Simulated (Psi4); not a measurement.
# Run report: CH3, single-point calculation

- system: CH3, multiplicity 2
- method: CCSD(T)/def2-TZVP, UHF (Psi4 1.11)

The geometry comes from this level: PBE0-D4/def2-TZVP.

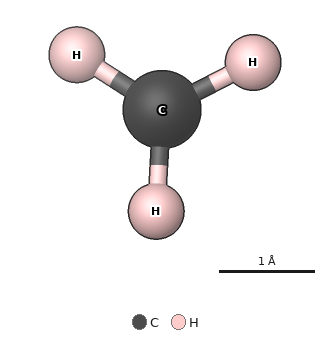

The structure as given in the input (ball-and-stick view, seen at an oblique angle). Bond lengths as drawn: C–H 1.08 Å.

Input (calc.py):
```python
import psi4

psi4.set_memory('1600 MB')
psi4.set_num_threads(1)
psi4.core.set_output_file('run.log', False)

molecule = psi4.geometry("""
0 2
C      0.000000     0.000000     0.000000
H      0.091200     0.901900     0.587200
H     -0.883200    -0.167600    -0.598700
H      0.792000    -0.734300     0.011400
units angstrom
symmetry c1
""")

options = {'basis': 'def2-TZVP', 'reference': 'uhf', 'scf_type': 'pk', 'num_frozen_docc': 1, 'guess': 'core'}
psi4.set_options(options)

e, wfn = psi4.energy('ccsd(t)', return_wfn=True)
print('E =', round(e, 9))
```

Run on 1 thread of INTEL XEON PLATINUM @ 2.10GHz (Emerald Rapids), 24 GiB of memory available, shared host.

Launch command:
```bash
python calc.py
```

Log:
```
=> Loading Basis Set <=

    Name: DEF2-TZVP
    Role: ORBITAL
    Keyword: BASIS

         ---------------------------------------------------------
                                   SCF
                              UHF Reference
                        1 Threads,   1525 MiB Core
         ---------------------------------------------------------

  ==> Geometry <==

    Molecular point group: c1
    Full point group: C1

    Geometry (in Angstrom), charge = 0, multiplicity = 2:

       Center              X                  Y                   Z               Mass
    ------------   -----------------  -----------------  -----------------  -----------------
         C            0.000000000000    -0.000000000000     0.000006708335    12.000000000000
         H            0.091200000000     0.901900000000     0.587206708335     1.007825032230
         H           -0.883200000000    -0.167600000000    -0.598693291665     1.007825032230
         H            0.792000000000    -0.734300000000     0.011406708335     1.007825032230

  Running in c1 symmetry.

  Rotational constants: A =      9.55923  B =      9.55864  C =      4.77947 [cm^-1]
  Rotational constants: A = 286578.47587  B = 286560.72231  C = 143284.79954 [MHz]
  Nuclear repulsion =    9.667585378401819

  Charge       = 0
  Multiplicity = 2
  Electrons    = 9
  Nalpha       = 5
  Nbeta        = 4

  ==> Algorithm <==

  SCF Algorithm Type is PK.
  DIIS enabled.
  MOM disabled.
  Fractional occupation disabled.
  Guess Type is CORE.
  Energy threshold   = 1.00e-08
  Density threshold  = 1.00e-08
  Integral threshold = 1.00e-12

  ==> Primary Basis <==

  Basis Set: DEF2-TZVP
    Blend: DEF2-TZVP
    Number of shells: 23
    Number of basis functions: 49
    Number of Cartesian functions: 54
    Spherical Harmonics?: true
    Max angular momentum: 3

  ==> Integral Setup <==

  Using in-core PK algorithm.
   Calculation information:
      Number of atoms:                   4
      Number of AO shells:              23
      Number of primitives:             38
      Number of atomic orbitals:        54
      Number of basis functions:        49

      Integral cutoff                 1.00e-12
      Number of threads:                 1

  Performing in-core PK
  Using 1501850 doubles for integral storage.
  We computed 38226 shell quartets total.
  Whereas there are 38226 unique shell quartets.

  ==> DiskJK: Disk-Based J/K Matrices <==

    J tasked:                  Yes
    K tasked:                  Yes
    wK tasked:                  No
    Memory [MiB]:             1144
    Schwarz Cutoff:          1E-12

  Minimum eigenvalue in the overlap matrix is 3.4583331327E-03.
  Reciprocal condition number of the overlap matrix is 5.9565456355E-04.
    Using symmetric orthogonalization.

  ==> Pre-Iterations <==

  SCF Guess: Core (One-Electron) Hamiltonian.

   -------------------------------------------------------
    Irrep   Nso     Nmo     Nalpha   Nbeta   Ndocc  Nsocc
   -------------------------------------------------------
     A         49      49       5       4       4       1
   -------------------------------------------------------
    Total      49      49       5       4       4       1
   -------------------------------------------------------

  ==> Iterations <==

                        Total Energy        Delta E     RMS |[F,P]|

   @UHF iter   1:   -31.60520315720769   -3.16052e+01   8.86317e-02 ADIIS/DIIS
   @UHF iter   2:   -36.13858416486840   -4.53338e+00   3.60194e-02 ADIIS/DIIS
   @UHF iter   3:   -39.23139988514887   -3.09282e+00   1.73772e-02 ADIIS/DIIS
   @UHF iter   4:   -39.57111633227429   -3.39716e-01   1.79919e-03 ADIIS/DIIS
   @UHF iter   5:   -39.57699565073396   -5.87932e-03   5.22940e-04 ADIIS/DIIS
   @UHF iter   6:   -39.57758154341117   -5.85893e-04   1.41344e-04 ADIIS/DIIS
   @UHF iter   7:   -39.57765867632980   -7.71329e-05   2.11852e-05 DIIS
   @UHF iter   8:   -39.57765988826320   -1.21193e-06   3.14851e-06 DIIS
   @UHF iter   9:   -39.57765992041422   -3.21510e-08   5.01491e-07 DIIS
   @UHF iter  10:   -39.57765992145239   -1.03817e-09   2.29430e-07 DIIS
   @UHF iter  11:   -39.57765992173542   -2.83030e-10   6.96413e-08 DIIS
   @UHF iter  12:   -39.57765992175864   -2.32205e-11   4.16687e-09 DIIS
  Energy and wave function converged.

  ==> Post-Iterations <==

   @Spin Contamination Metric:   1.176930571E-02
   @S^2 Expected:                7.500000000E-01
   @S^2 Observed:                7.617693057E-01
   @S   Expected:                5.000000000E-01
   @S   Observed:                5.000000000E-01

    Orbital Energies [Eh]
    ---------------------

    Alpha Occupied:

       1A    -11.234091     2A     -0.947000     3A     -0.580346
       4A     -0.580333     5A     -0.384735

    Alpha Virtual:

       6A      0.166945     7A      0.231596     8A      0.231598
       9A      0.317799    10A      0.317804    11A      0.342684
      12A      0.343953    13A      0.617605    14A      0.675931
      15A      0.675946    16A      0.793351    17A      0.793355
      18A      1.036244    19A      1.086613    20A      1.086625
      21A      1.562353    22A      1.677938    23A      1.747265
      24A      1.822595    25A      1.822604    26A      2.051218
      27A      2.107214    28A      2.107251    29A      2.269626
      30A      2.329509    31A      2.329526    32A      2.651938
      33A      2.651969    34A      2.849515    35A      2.877707
      36A      2.877737    37A      3.274234    38A      3.274240
      39A      3.454748    40A      3.477968    41A      3.478008
      42A      3.538921    43A      3.538937    44A      3.780804
      45A      3.967441    46A      4.445089    47A      4.445132
      48A      4.872168    49A     23.026260

    Beta Occupied:

       1A    -11.210780     2A     -0.856360     3A     -0.566374
       4A     -0.566361

    Beta Virtual:

       5A      0.109722     6A      0.178968     7A      0.235795
       8A      0.235796     9A      0.320994    10A      0.320999
      11A      0.371050    12A      0.462332    13A      0.653986
      14A      0.686290    15A      0.686305    16A      0.856734
      17A      0.856738    18A      1.084303    19A      1.094676
      20A      1.094688    21A      1.592101    22A      1.741978
      23A      1.776740    24A      1.841704    25A      1.841714
      26A      2.074549    27A      2.118577    28A      2.118614
      29A      2.268367    30A      2.336852    31A      2.336871
      32A      2.659384    33A      2.659413    34A      2.881997
      35A      2.882028    36A      2.891946    37A      3.339975
      38A      3.339984    39A      3.494869    40A      3.508592
      41A      3.508630    42A      3.562860    43A      3.562876
      44A      3.813223    45A      3.973896    46A      4.458333
      47A      4.458376    48A      4.886166    49A     23.042489

    Final Occupation by Irrep:
              A
    DOCC [     4 ]
    SOCC [     1 ]
    NA   [     5 ]
    NB   [     4 ]

  @UHF Final Energy:   -39.57765992175864

   => Energetics <=

    Nuclear Repulsion Energy =              9.6675853784018191
    One-Electron Energy =                 -71.5641127127001937
    Two-Electron Energy =                  22.3188674125397384
    Total Energy =                        -39.5776599217586380

  UHF NO Occupations:
  HONO-2 :    3  A 1.9991018
  HONO-1 :    4  A 1.9959036
  HONO-0 :    5  A 1.0000000
  LUNO+0 :    6  A 0.0040964
  LUNO+1 :    7  A 0.0008982
  LUNO+2 :    8  A 0.0008981
  LUNO+3 :    9  A 0.0000011

Computation Completed

Properties will be evaluated at   0.000000,   0.000000,   0.000000 [a0]

Properties computed using the SCF density matrix

 Multipole Moments:

 ------------------------------------------------------------------------------------
     Multipole            Electronic (a.u.)      Nuclear  (a.u.)        Total (a.u.)
 ------------------------------------------------------------------------------------

 L = 1.  Multiply by 2.5417464519 to convert [e a0] to [Debye]
 Dipole X            :          0.0000067            0.0000000            0.0000067
 Dipole Y            :          0.0000114            0.0000000            0.0000114
 Dipole Z            :          0.0000570           -0.0000749           -0.0000178
 Magnitude           :                                                    0.0000222

 ------------------------------------------------------------------------------------

	total time  =          1 seconds =       0.02 minutes
 MINTS: Wrapper to libmints.

   Calculation information:
      Number of threads:                 1
      Number of atoms:                   4
      Number of AO shells:              23
      Number of SO shells:              23
      Number of primitives:             38
      Number of atomic orbitals:        54
      Number of basis functions:        49

      Number of irreps:                  1
      Integral cutoff                 1.00e-12
      Number of functions per irrep: [  49 ]

 OEINTS: Overlap, kinetic, potential, dipole, and quadrupole integrals
         stored in file 35.

      Computing two-electron integrals...done
      Computed 640349 non-zero two-electron integrals.
        Stored in file 33.

	Wfn Parameters:
	--------------------
	Wavefunction         = CCSD_T
	Number of irreps     = 1
	Number of MOs        = 49
	Number of active MOs = 48
	AO-Basis             = NONE
	Semicanonical        = false
	Reference            = UHF
	Print Level          = 1

	IRREP	# MOs	# FZDC	# DOCC	# SOCC	# VIRT	# FZVR
	-----	-----	------	------	------	------	------
	 A	   49	    1	    3	    1	    44	    0
	Transforming integrals...
	IWL integrals will be deleted.
	(OO|OO)...
	Presorting SO-basis two-electron integrals.
	Sorting File: SO Ints (nn|nn) nbuckets = 1
	Constructing frozen core operators
	Starting AA/AB first half-transformation.
	Sorting AA/AB half-transformed integrals.
	Starting BB first half-transformation.
	Sorting BB half-transformed integrals.
	First half integral transformation complete.
	Starting AA second half-transformation.
	Starting AB second half-transformation.
	Starting BB second half-transformation.
	Two-electron integral transformation complete.
	(OO|OV)...
	Starting AA second half-transformation.
	Starting AB second half-transformation.
	Starting BB second half-transformation.
	Two-electron integral transformation complete.
	(OO|VV)...
	Starting AA second half-transformation.
	Starting AB second half-transformation.
	Starting BB second half-transformation.
	Two-electron integral transformation complete.
	(OV|OO)...
	Starting AA/AB first half-transformation.
	Sorting AA/AB half-transformed integrals.
	Starting BB first half-transformation.
	Sorting BB half-transformed integrals.
	First half integral transformation complete.
	Starting AA second half-transformation.
	Starting AB second half-transformation.
	Starting BB second half-transformation.
	Two-electron integral transformation complete.
	(OV|OV)...
	Starting AA second half-transformation.
	Starting AB second half-transformation.
	Starting BB second half-transformation.
	Two-electron integral transformation complete.
	(OV|VV)...
	Starting AA second half-transformation.
	Starting AB second half-transformation.
	Starting BB second half-transformation.
	Two-electron integral transformation complete.
	(VV|OO)...
	Starting AA/AB first half-transformation.
	Sorting AA/AB half-transformed integrals.
	Starting BB first half-transformation.
	Sorting BB half-transformed integrals.
	First half integral transformation complete.
	Starting AA second half-transformation.
	Starting AB second half-transformation.
	Starting BB second half-transformation.
	Two-electron integral transformation complete.
	(VV|OV)...
	Starting AA second half-transformation.
	Starting AB second half-transformation.
	Starting BB second half-transformation.
	Two-electron integral transformation complete.
	(VV|VV)...
	Starting AA second half-transformation.
	Starting AB second half-transformation.
	Starting BB second half-transformation.
	Two-electron integral transformation complete.
	Frozen core energy     =    -35.29872221314472

	Size of irrep 0 of <AB|CD> integrals:      0.895 (MW) /      7.159 (MB)
	Total:                                     0.895 (MW) /      7.159 (MB)

	Size of irrep 0 of <ab|cd> integrals:      0.980 (MW) /      7.841 (MB)
	Total:                                     0.980 (MW) /      7.841 (MB)

	Size of irrep 0 of <Ab|Cd> integrals:      3.920 (MW) /     31.363 (MB)
	Total:                                     3.920 (MW) /     31.363 (MB)

	Size of irrep 0 of <IA|BC> integrals:      0.341 (MW) /      2.726 (MB)
	Total:                                     0.341 (MW) /      2.726 (MB)

	Size of irrep 0 of <ia|bc> integrals:      0.273 (MW) /      2.187 (MB)
	Total:                                     0.273 (MW) /      2.187 (MB)

	Size of irrep 0 of <Ia|Bc> integrals:      0.356 (MW) /      2.851 (MB)
	Total:                                     0.356 (MW) /      2.851 (MB)

	Size of irrep 0 of <iA|bC> integrals:      0.261 (MW) /      2.091 (MB)
	Total:                                     0.261 (MW) /      2.091 (MB)

	Size of irrep 0 of tIjAb amplitudes:       0.024 (MW) /      0.190 (MB)
	Total:                                     0.024 (MW) /      0.190 (MB)

	Nuclear Rep. energy          =      9.66758537840182
	SCF energy                   =    -39.57765992175864
	One-electron energy          =    -23.41153876693460
	Two-electron (AA) energy     =      2.46784363637688
	Two-electron (BB) energy     =      1.12552082451952
	Two-electron (AB) energy     =      5.87165121902250
	Two-electron energy          =      9.46501567991891
	Reference energy             =    -39.57765992175860

	total time  =          1 seconds =       0.02 minutes
            **************************
            *                        *
            *        CCENERGY        *
            *                        *
            **************************

    Nuclear Rep. energy (wfn)     =    9.667585378401819
    SCF energy          (wfn)     =  -39.577659921758638
    Reference energy    (file100) =  -39.577659921758595

    Input parameters:
    -----------------
    Wave function   =     CCSD_T
    Reference wfn   =     UHF
    Brueckner       =     No
    Memory (Mbytes) =     1600.0
    Maxiter         =     50
    R_Convergence   =     1.0e-07
    E_Convergence   =     1.0e-06
    Restart         =     Yes
    DIIS            =     Yes
    AO Basis        =     NONE
    ABCD            =     NEW
    Cache Level     =     2
    Cache Type      =     LRU
    Print Level     =     1
    Num. of threads =     1
    # Amps to Print =     10
    Print MP2 Amps? =     No
    Analyze T2 Amps =     No
    Print Pair Ener =     No
    Local CC        =     No
    SCS-MP2         =     False
    SCSN-MP2        =     False
    SCS-CCSD        =     False

MP2 correlation energy -0.1499397456215535
                Solving CC Amplitude Equations
                ------------------------------
  Iter             Energy              RMS        T1Diag      D1Diag    New D1Diag    D2Diag
  ----     ---------------------    ---------   ----------  ----------  ----------   --------
     0        -0.149939745621554    0.000e+00    0.000000    0.000000    0.000000    0.000000
     1        -0.166033799073288    4.029e-02    0.007732    0.000000    0.000000    0.000000
     2        -0.171171178979625    1.398e-02    0.010498    0.000000    0.000000    0.000000
     3        -0.171671626530003    4.695e-03    0.011782    0.000000    0.000000    0.000000
     4        -0.171690927505311    1.758e-03    0.012170    0.000000    0.000000    0.000000
     5        -0.171695948295539    5.436e-04    0.012223    0.000000    0.000000    0.000000
     6        -0.171701043938999    1.331e-04    0.012202    0.000000    0.000000    0.000000
     7        -0.171701309505664    3.568e-05    0.012194    0.000000    0.000000    0.000000
     8        -0.171701195554494    9.277e-06    0.012191    0.000000    0.000000    0.000000
     9        -0.171701229140525    2.247e-06    0.012191    0.000000    0.000000    0.000000
    10        -0.171701254228088    6.493e-07    0.012191    0.000000    0.000000    0.000000
    11        -0.171701250321601    1.650e-07    0.012191    0.000000    0.000000    0.000000
    12        -0.171701246880317    4.691e-08    0.012191    0.000000    0.000000    0.000000

    Iterations converged.

    Largest TIA Amplitudes:
              3   6        -0.0076424947
              0   0        -0.0062798561
              0   7        -0.0059565420
              0   5         0.0042302540
              3  16         0.0039896433
              2  29        -0.0037867257
              1  30         0.0037865566
              2  19         0.0036007692
              1  18         0.0036005042
              1  13        -0.0028667768

    Largest Tia Amplitudes:
              0   8         0.0122609038
              2   9         0.0109517497
              1  10         0.0109508736
              0   1         0.0068802183
              2   3         0.0062383960
              1   2         0.0062374979
              0  13        -0.0057074232
              2  20         0.0052876089
              1  19         0.0052873037
              0   6        -0.0048748484

    Largest TIJAB Amplitudes:
      3   1  10   7         0.0161639625
      3   2  11   7         0.0161623184
      3   2  11   5        -0.0145417357
      3   1  10   5        -0.0145396001
      3   2   8   6         0.0138105429
      3   1   9   6         0.0138104797
      2   1   8   4        -0.0132488447
      2   1   9   3         0.0132488355
      2   1  13   8         0.0119204487
      2   1  14   9        -0.0119202324

    Largest Tijab Amplitudes:
      2   1   9   5        -0.0127224205
      2   1  10   4         0.0127224102
      2   1  14   9         0.0113383259
      2   1  15  10        -0.0113381235
      2   1   5   3         0.0100893957
      2   1   4   2        -0.0100892310
      2   0  12   0        -0.0092080894
      1   0  11   0        -0.0092080319
      2   1  12  11        -0.0090378906
      2   0  12   7        -0.0067994511

    Largest TIjAb Amplitudes:
      2   2   8   9        -0.0362068382
      1   1   9  10        -0.0362040569
      3   0   7   0        -0.0299149606
      3   0   7   7        -0.0255814475
      1   1   7   8        -0.0219772758
      2   2   7   8        -0.0219745505
      3   0   0   0        -0.0211077036
      3   0   6   1        -0.0208878963
      2   0  11   0        -0.0205741170
      1   0  10   0        -0.0205741033

    SCF energy       (wfn)                    =  -39.577659921758638
    Reference energy (file100)                =  -39.577659921758595

    Opposite-spin MP2 correlation energy      =   -0.120749536999874
    Same-spin MP2 correlation energy          =   -0.029190208621679
    Singles MP2 correlation energy            =   -0.000000000000000
    MP2 correlation energy                    =   -0.149939745621554
      * MP2 total energy                      =  -39.727599667380147

    Opposite-spin CCSD correlation energy     =   -0.142325424666125
    Same-spin CCSD correlation energy         =   -0.029375822214191
    Singles CCSD correlation energy           =    0.000000000000000
    CCSD correlation energy                   =   -0.171701246880317
      * CCSD total energy                     =  -39.749361168638913

            **************************
            *                        *
            *        CCTRIPLES       *
            *                        *
            **************************

    Wave function   =    CCSD_T
    Reference wfn   =      UHF

    Nuclear Rep. energy (wfn)                =    9.667585378401819
    SCF energy          (wfn)                =  -39.577659921758638
    Reference energy    (file100)            =  -39.577659921758595
    CCSD energy         (file100)            =   -0.171701246880317
    Total CCSD energy   (file100)            =  -39.749361168638913

    Number of ijk index combinations:
    Spin Case AAA:                                   4
    Spin Case BBB:                                   1
    Spin Case AAB:                                  18
    Spin Case ABB:                                  12
    AAA (T) energy                             =   -0.000155258458556
    BBB (T) energy                             =   -0.000016240355552
    AAB (T) energy                             =   -0.002743948253593
    ABB (T) energy                             =   -0.001400516093870
    (T) energy                                   =   -0.004315963161571
      * CCSD(T) total energy                     =  -39.753677131800487
```

Standard output:
```
E = -39.753677132
```

Key numbers:

- outcome: converged
- total energy: −39.753677 hartree
- SCF energy: −39.577660 hartree
- MP2 energy: −39.727600 hartree
- CCSD energy: −39.749361 hartree
- correlation energy: −0.176017 hartree
- (T) correction: −0.004316 hartree
- basis functions: 49
- T1 diagnostic: 0.012
- ⟨S²⟩: 0.762
- wall time: 4.5 s
- peak memory: 0.26 GiB
